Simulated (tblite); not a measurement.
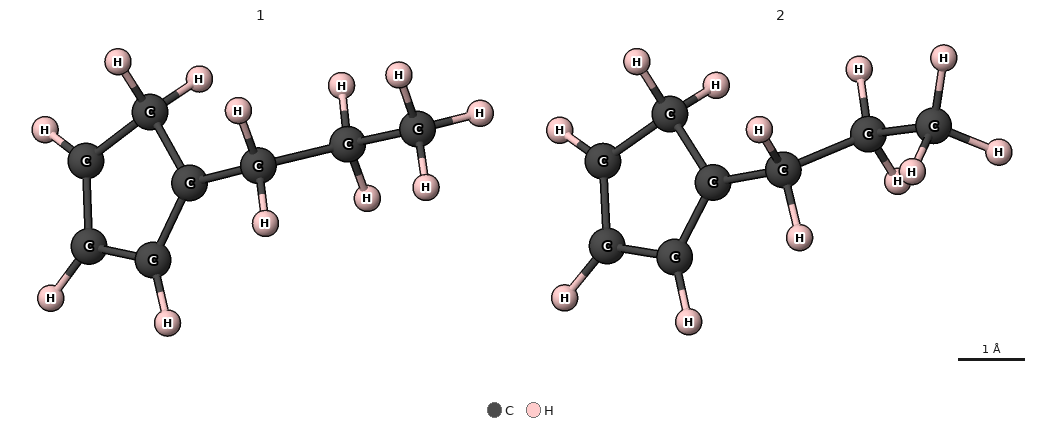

Two geometries of C8H12, drawn at one scale. One is the start of a relaxation, the other its converged end. A ball-and-stick model, seen at a tilt.

Computed with tblite, GFN2-xTB geometry optimisation, gas phase. 

Q: Which of the two is the end point?

A: Structure 1 is the relaxed one. The largest moves after the best rigid fit, 0.63 Å, are those of H atoms. By element the largest moves are H 0.63 Å, C 0.15 Å. Some distances before and after: C–H 1.135 → 1.092 Å, C–C 1.454 → 1.491 Å, C–C 1.310 → 1.343 Å, C–H 1.105 → 1.076 Å. Bond angles that change, for instance: C–C–H 105.6° → 111.4°, H–C–H 113.4° → 108.3°, C–C–C 127.3° → 123.0°. Groups turn about C–C by about 40°. Over 91 geometry steps the energy falls by 46.6 kJ/mol.

Time and hardware: the GFN2-xTB geometry optimisation behind this (20 atoms in its input) took 1.1 s on one thread of AMD EPYC, with a peak memory of 0.18 GiB. The host was shared with other jobs.
